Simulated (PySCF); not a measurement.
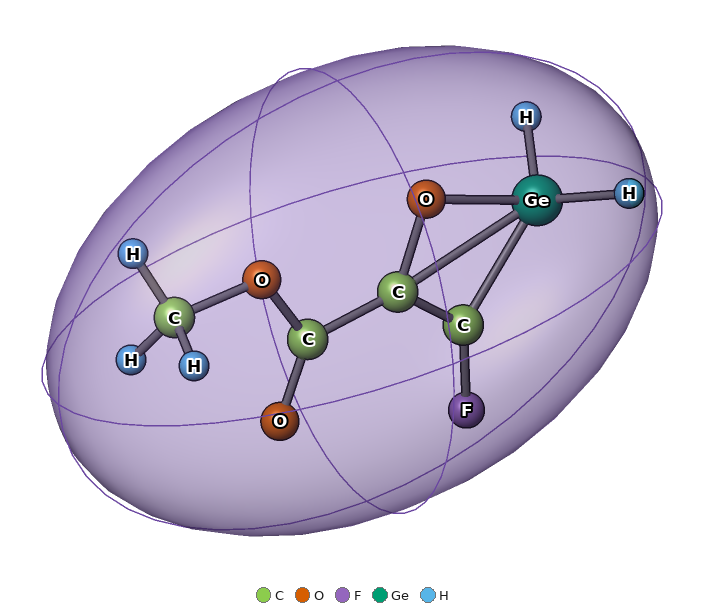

The ellipsoid shows the static dipole polarisability: its half-axes are proportional to the principal values. The computed structure is the end point of a GFN2-xTB optimisation. No frequency run is at hand to confirm it as a minimum. Method: PBE0/def2-SVPD (PySCF 2.14.0).

How large and how anisotropic is the polarisability?

Answer. Principal values 62.6, 83.2, 119.7 bohr³; mean 88.5 bohr³ (13.12 Å³); anisotropy 50.0 bohr³, so the longest axis is 1.91 times the shortest.

The geometry is semi-empirical. Around Ge such bond lengths and angles can be off by a tenth of an ångström or more and by several degrees, and values that hang on the shape move with them.

Run time: the TDDFT PBE0/def2-SVPD run behind this (14 atoms in its input) took 2.4 min of wall time on one thread of Intel Xeon at 2.5 GHz, with a peak memory of 0.98 GiB. The host was shared with other jobs.
